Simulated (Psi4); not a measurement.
# Single-point calculation of CH₅AlO

System: CH₅AlO.
Method: PBE/def2-SVP, RKS, dispersion D3(BJ) (Psi4 1.11).

The geometry comes from this level: PBE0-D4/def2-TZVP.

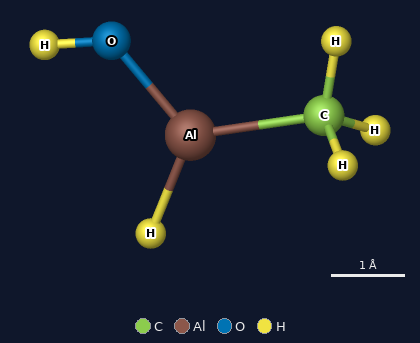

**Figure 1.** The input geometry (ball-and-stick view, seen at a tilt). Sticks mark near contacts.

**Key numbers**

```csv
quantity,value
outcome,converged
total energy,−358.370961 hartree
dispersion energy,−0.003837 hartree
basis functions,71
HOMO,−6.53 eV
LUMO,−1.04 eV
dipole moment,0.56 D
hardware,"1 thread of AMD EPYC (Zen 3), 176 GiB of memory available, shared host"
wall time,10 s
peak memory,0.5 GiB
```

**The input (ch5alo.py)**
```python
import psi4

psi4.set_memory('1600 MB')
psi4.set_num_threads(1)
psi4.core.set_output_file('psi4.out', False)

geom = psi4.geometry("""
0 1
C     -0.777900     0.982200    -0.070900
Al     0.579700    -0.394200    -0.239900
O      0.544600    -1.676400     0.876800
H     -0.325100     1.954500     0.149300
H     -1.491400     0.755400     0.724300
H     -1.335700     1.105000    -1.004800
H      1.716800    -0.394500    -1.350200
H      1.181200    -2.389100     0.859500
symmetry c1
""")

options = {'reference': 'rks'}
psi4.set_options(options)

energy_value = psi4.energy('pbe-d3bj/def2-SVP')
print(f'pbe-d3bj/def2-SVP energy: {energy_value:.10f} Eh')
```

Run as:
```bash
python ch5alo.py
```

**The program's output**
```
=> Loading Basis Set <=

    Name: DEF2-SVP
    Role: ORBITAL
    Keyword: BASIS

   => PBE-D3(BJ): Empirical Dispersion <=

        s6 =       1.000000
        s8 =       0.787500
        a1 =       0.428900
        a2 =       4.440700

         ---------------------------------------------------------
                                   SCF
                              RKS Reference
                        1 Threads,   1525 MiB Core
         ---------------------------------------------------------

  ==> Geometry <==

    Molecular point group: c1
    Full point group: C1

    Geometry (in Angstrom), charge = 0, multiplicity = 1:

       Center              X                  Y                   Z               Mass
    ------------   -----------------  -----------------  -----------------  -----------------
         C           -1.023853462084     1.392497261047    -0.172105450793    12.000000000000
         AL           0.333746537916     0.016097261047    -0.341105450793    26.981538530000
         O            0.298646537916    -1.266102738953     0.775594549207    15.994914619570
         H           -0.571053462084     2.364797261047     0.048094549207     1.007825032230
         H           -1.737353462084     1.165697261047     0.623094549207     1.007825032230
         H           -1.581653462084     1.515297261047    -1.106005450793     1.007825032230
         H            1.470846537916     0.015797261047    -1.451405450793     1.007825032230
         H            0.935246537916    -1.978802738953     0.758294549207     1.007825032230

  Running in c1 symmetry.

  Rotational constants: A =      0.82935  B =      0.19418  C =      0.16203 [cm^-1]
  Rotational constants: A =  24863.42602  B =   5821.29661  C =   4857.40620 [MHz]
  Nuclear repulsion =   98.976519589456259

  Charge       = 0
  Multiplicity = 1
  Electrons    = 32
  Nalpha       = 16
  Nbeta        = 16

  ==> Algorithm <==

  SCF Algorithm Type is DF.
  DIIS enabled.
  MOM disabled.
  Fractional occupation disabled.
  Guess Type is SAD.
  Energy threshold   = 1.00e-06
  Density threshold  = 1.00e-06
  Integral threshold = 1.00e-12

  ==> Primary Basis <==

  Basis Set: DEF2-SVP
    Blend: DEF2-SVP
    Number of shells: 35
    Number of basis functions: 71
    Number of Cartesian functions: 74
    Spherical Harmonics?: true
    Max angular momentum: 2

  ==> DFT Potential <==

   => LibXC <=

    Version 7.1.2

   => Composite Functional: PBE-D3BJ2B <=

    PBE GGA Exchange-Correlation Functional

    Deriv               =              1
    GGA                 =           TRUE
    Meta                =          FALSE

    Exchange Hybrid     =          FALSE
    MP2 Hybrid          =          FALSE

   => Exchange Functionals <=

    1.0000     XC_GGA_X_PBE

   => Correlation Functionals <=

    1.0000     XC_GGA_C_PBE

   => LibXC Density Thresholds  <==

    XC_GGA_C_PBE:  1.00E-12
    XC_GGA_X_PBE:  1.00E-15

   => Molecular Quadrature <=

    Radial Scheme          =       TREUTLER
    Pruning Scheme         =           NONE
    Nuclear Scheme         =       TREUTLER

    Blocking Scheme        =         OCTREE
    BS radius alpha        =              1
    Pruning alpha          =              1
    Radial Points          =             75
    Spherical Points       =            302
    Total Points           =         174195
    Total Blocks           =           1353
    Max Points             =            256
    Max Functions          =             71
    Weights Tolerance      =       1.00E-15

   => Loading Basis Set <=

    Name: (DEF2-SVP AUX)
    Role: JKFIT
    Keyword: DF_BASIS_SCF

  ==> Integral Setup <==

  DFHelper Memory: AOs need 0.016 GiB; user supplied 0.838 GiB.
  SCF_SUBTYPE=INCORE selected. In-core MEM_DF algorithm will be used.
  Using in-core AOs.

  ==> MemDFJK: Density-Fitted J/K Matrices <==

    J tasked:                   Yes
    K tasked:                    No
    wK tasked:                   No
    Memory [MiB]:               858
    Algorithm:                 Core
    Schwarz Cutoff:           1E-12
    Mask sparsity (%):       0.9919
    Fitting Condition:        1E-10

   => Auxiliary Basis Set <=

  Basis Set: (DEF2-SVP AUX)
    Blend: DEF2-UNIVERSAL-JKFIT
    Number of shells: 118
    Number of basis functions: 370
    Number of Cartesian functions: 437
    Spherical Harmonics?: true
    Max angular momentum: 4

  Cached 100.0% of DFT collocation blocks in 0.279 [GiB].

  Minimum eigenvalue in the overlap matrix is 1.3983254907E-02.
  Reciprocal condition number of the overlap matrix is 2.6514462955E-03.
    Using symmetric orthogonalization.

  ==> Pre-Iterations <==

  SCF Guess: Superposition of Atomic Densities via on-the-fly atomic UHF (no occupation information).

   -------------------------
    Irrep   Nso     Nmo
   -------------------------
     A         71      71
   -------------------------
    Total      71      71
   -------------------------

  ==> Iterations <==

                           Total Energy        Delta E     RMS |[F,P]|

   @DF-RKS iter SAD:  -357.70704047446026   -3.57707e+02   0.00000e+00
   @DF-RKS iter   1:  -357.80682573604031   -9.97853e-02   1.54810e-02 DIIS/ADIIS
   @DF-RKS iter   2:  -355.40571727161893    2.40111e+00   3.19419e-02 DIIS/ADIIS
   @DF-RKS iter   3:  -358.24375129983747   -2.83803e+00   6.56986e-03 DIIS/ADIIS
   @DF-RKS iter   4:  -358.33813564850635   -9.43843e-02   3.65176e-03 DIIS/ADIIS
   @DF-RKS iter   5:  -358.36994051041353   -3.18049e-02   4.83830e-04 DIIS/ADIIS
   @DF-RKS iter   6:  -358.37092029150483   -9.79781e-04   1.29307e-04 DIIS/ADIIS
   @DF-RKS iter   7:  -358.37096024371914   -3.99522e-05   2.00820e-05 DIIS
   @DF-RKS iter   8:  -358.37096128070237   -1.03698e-06   3.77387e-06 DIIS
   @DF-RKS iter   9:  -358.37096131838638   -3.76840e-08   5.62940e-07 DIIS
  Energy and wave function converged.

  ==> Post-Iterations <==

   Electrons on quadrature grid:
      Ntotal   =   32.0000096138 ; deviation = 9.614e-06

    Orbital Energies [Eh]
    ---------------------

    Doubly Occupied:

       1A    -55.359323     2A    -18.736076     3A     -9.868684
       4A     -3.916813     5A     -2.527873     6A     -2.520698
       7A     -2.518168     8A     -0.864706     9A     -0.602507
      10A     -0.439409    11A     -0.347672    12A     -0.345484
      13A     -0.323151    14A     -0.271701    15A     -0.265603
      16A     -0.239921

    Virtual:

      17A     -0.038202    18A     -0.004334    19A      0.029855
      20A      0.092543    21A      0.099007    22A      0.109371
      23A      0.119966    24A      0.127167    25A      0.154448
      26A      0.304482    27A      0.304696    28A      0.345769
      29A      0.379173    30A      0.443566    31A      0.450185
      32A      0.457357    33A      0.517300    34A      0.561788
      35A      0.607371    36A      0.623495    37A      0.642744
      38A      0.645513    39A      0.658390    40A      0.755018
      41A      0.819612    42A      0.832606    43A      0.950048
      44A      0.994621    45A      1.076623    46A      1.155111
      47A      1.182714    48A      1.292821    49A      1.422557
      50A      1.479802    51A      1.498350    52A      1.568243
      53A      1.676954    54A      1.699619    55A      1.716800
      56A      1.789461    57A      1.880635    58A      1.898378
      59A      2.003501    60A      2.181634    61A      2.197029
      62A      2.355016    63A      2.378887    64A      2.611834
      65A      2.615991    66A      2.781170    67A      2.849186
      68A      2.850715    69A      2.883713    70A      3.051437
      71A      3.611705

    Final Occupation by Irrep:
              A
    DOCC [    16 ]
    NA   [    16 ]
    NB   [    16 ]

  @DF-RKS Final Energy:  -358.37096131838638

   => Energetics <=

    Nuclear Repulsion Energy =             98.9765195894562595
    One-Electron Energy =                -692.0030143067031076
    Two-Electron Energy =                 268.9320971960218003
    DFT Exchange-Correlation Energy =     -34.2727267258834161
    Empirical Dispersion Energy =          -0.0038370712779419
    VV10 Nonlocal Energy =                  0.0000000000000000
    Total Energy =                       -358.3709613183863780

Computation Completed

Properties will be evaluated at   0.000000,   0.000000,   0.000000 [a0]

Properties computed using the SCF density matrix

 Multipole Moments:

 ------------------------------------------------------------------------------------
     Multipole            Electronic (a.u.)      Nuclear  (a.u.)        Total (a.u.)
 ------------------------------------------------------------------------------------

 L = 1.  Multiply by 2.5417464519 to convert [e a0] to [Debye]
 Dipole X            :          1.8747578           -1.6992621            0.1754957
 Dipole Y            :         -2.9762806            2.8690055           -0.1072751
 Dipole Z            :          0.6602971           -0.7373228           -0.0770257
 Magnitude           :                                                    0.2196353

 ------------------------------------------------------------------------------------

	total time  =          8 seconds =       0.13 minutes
```

**Standard output**
```
pbe-d3bj/def2-SVP energy: -358.3709613184 Eh
```

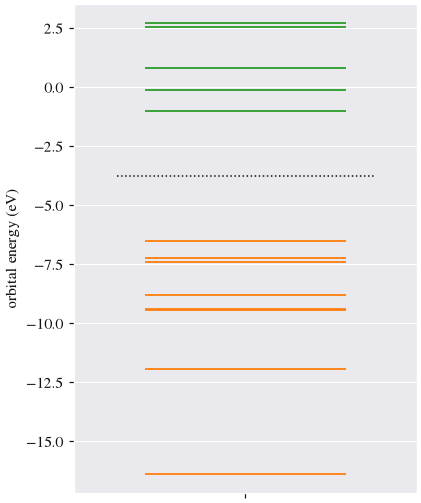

**Figure 2.** Orbital energies near the frontier; the dotted line parts filled from empty levels, and levels within 0.02 eV of each other stand side by side. Highest filled −6.53 eV, lowest empty −1.04 eV, 5.49 eV apart.
